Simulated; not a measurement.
## Electronic structure of FH$_{3}$OSi···NH$_{3}$ in real space

Input file:

```
crystal:
  periodic: [false, false, false]
  atoms:
    - {symbol: Si, position_ang: [-0.009372, 0.909887, -0.236204]}
    - {symbol: N, position_ang: [-0.054115, -1.768386, 0.202051]}
    - {symbol: H, position_ang: [0.077819, 0.280659, -1.563137]}
    - {symbol: H, position_ang: [-1.219725, 0.660727, 0.576825]}
    - {symbol: O, position_ang: [0.026126, 2.514042, -0.611531]}
    - {symbol: H, position_ang: [-0.040064, -1.905711, 1.205335]}
    - {symbol: F, position_ang: [1.291883, 0.630744, 0.662586]}
    - {symbol: H, position_ang: [-0.810524, -2.325773, -0.175914]}
    - {symbol: H, position_ang: [0.814761, -2.138597, -0.163891]}
    - {symbol: H, position_ang: [-0.076789, 3.142408, 0.104081]}
basis:
  gaussian: {orbitals: def2-TZVPP}
hamiltonian: {xc: pbe0, dispersion: d4}
output: {orbitals: {seedname: orbitals}}
```

Command:

```sh
dft run in.yaml --threads 4 --pin off --events-out ev --progress --plain --max-ram 9574MiB
```

The product side of a reaction path; geometry: PBE0-D4/def2-TZVP.

These are results of an electronic-structure code, RKS PBE0-D4/def2-TZVPP, not measurements.

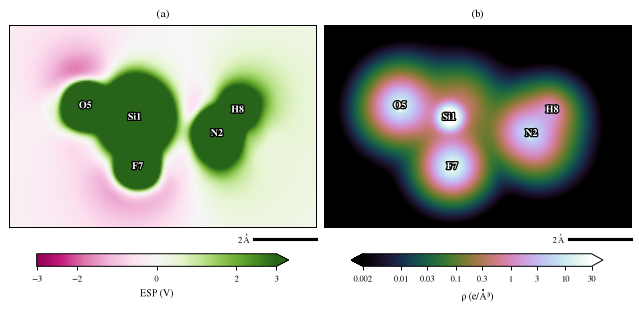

Figure 1. (a) electrostatic potential; (b) electron density on the plane of atoms O5, Si1 and F7.

**Describe what can be read from this map.**

- The plane passes through Si, N, O, F and H nuclei.
- Si1···N2 (2.71 Å): the density falls to about 0.14 e/Å³ on the way.
- Si–F (1.61 Å): the density is about 1.1 e/Å³ at the midpoint.
- Si–O (1.65 Å): ρ at the midpoint is about 1.2 e/Å³.
- N–H (1.01 Å): the density is about 2.9 e/Å³ at the midpoint.
- Outside the dense part of the complex the potential is most negative (−1.7 V) near O5.

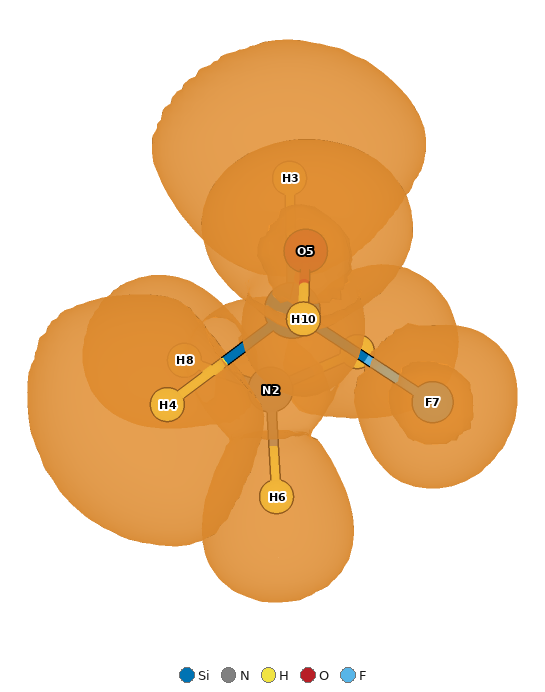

Figure 2. Isosurface of the electron localisation function at 0.75 (orange), seen at an oblique angle. Core shells and regions of very low density are left out.

**Where are the electrons localised?**

The surface consists of two regions around hydrogen nuclei, one region wrapped around F (its lone pairs, merged into a ring or cap), one joined region spread over several atoms (H, N), in which their bonds and any lone pairs are merged and one joined region spread over several atoms (H, O), in which their bonds and any lone pairs are merged.


Si1···N2 (2.71 Å): the ELF peaks at about 0.95 in the valence shell of N, 0.7 Å from its nucleus, and is about 0.20 at the midpoint. Si–F (1.61 Å): the ELF peaks at about 0.85 in the valence shell of F, 0.6 Å from its nucleus, and is about 0.55 at the midpoint.

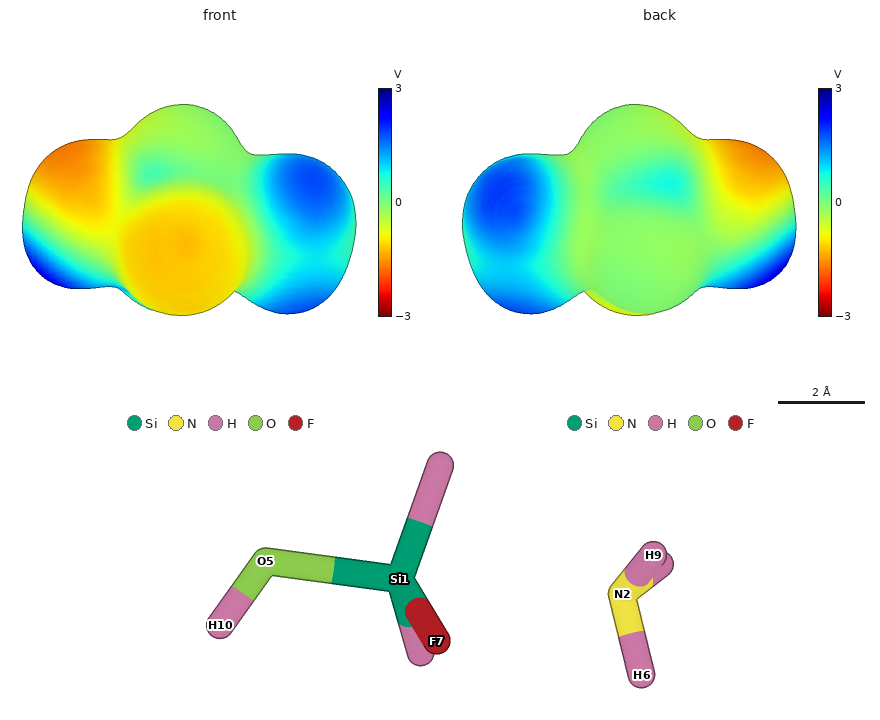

Figure 3. The molecular electrostatic potential painted on the density surface at 0.002 e/bohr³, seen from the front and from behind; the colour scale runs from red (negative) to blue (positive). The bare structure is drawn below in the same view.

**Which sites attract a positive test charge, and which a negative one?**

A positive charge is drawn to the negative regions and a negative charge to the positive ones. The most negative region (about −1.6 V, or −37 kcal/mol for a unit charge) lies over O5, the most positive (about +2.3 V, or +53 kcal/mol for a unit charge) over H10. O5 is a likely acceptor of a hydrogen bond.

The PBE0-D4/def2-TZVPP run behind this (10 atoms in its input) took 4.1 s on 4 threads of Intel Xeon at 2.5 GHz. The host was shared, so the time is rough. The program was a development build.
